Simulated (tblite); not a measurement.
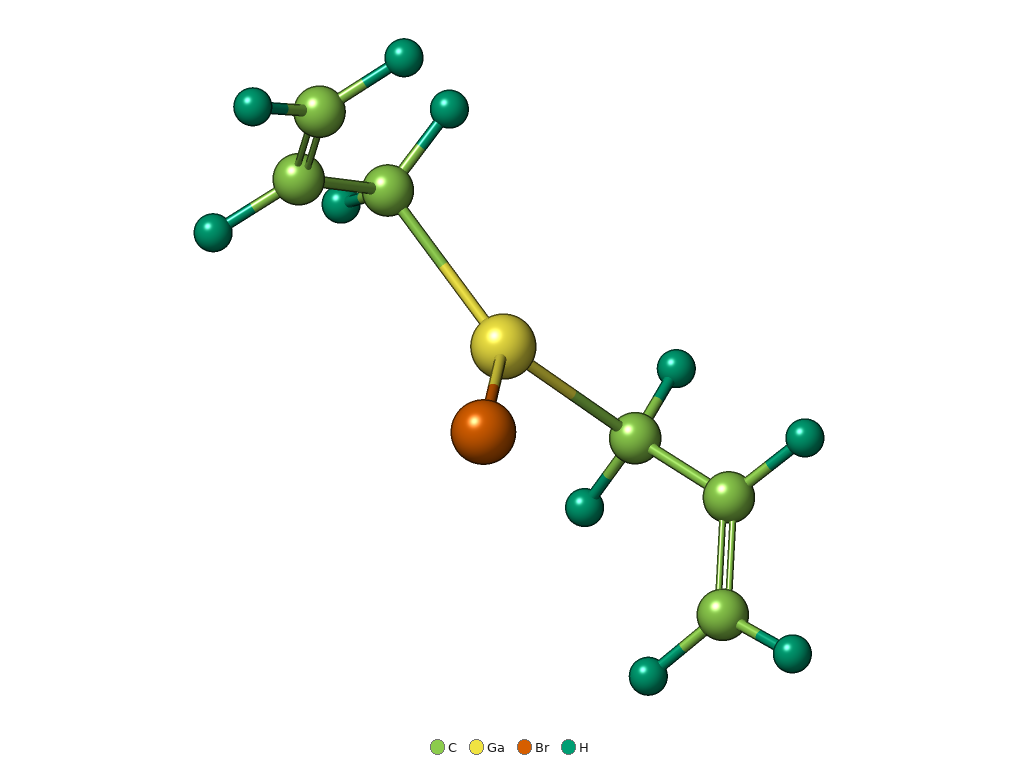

Simulated data, not a measurement (program: tblite).

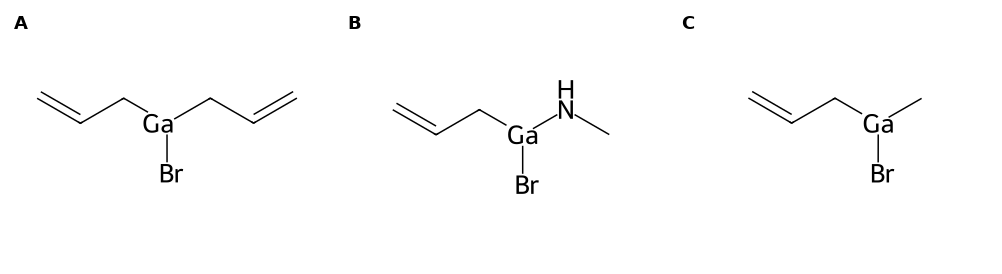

The first picture shows one of the molecules drawn in the second. Which?

A, `C=C[CH2][Ga]([Br])[CH2]C=C`.

Time and hardware: 3 timed runs behind this (inputs of 14 to 18 atoms) took 0.73 to 1.3 s of wall time each, on one thread of Arm Neoverse N1. The hosts were shared, so the times are rough.
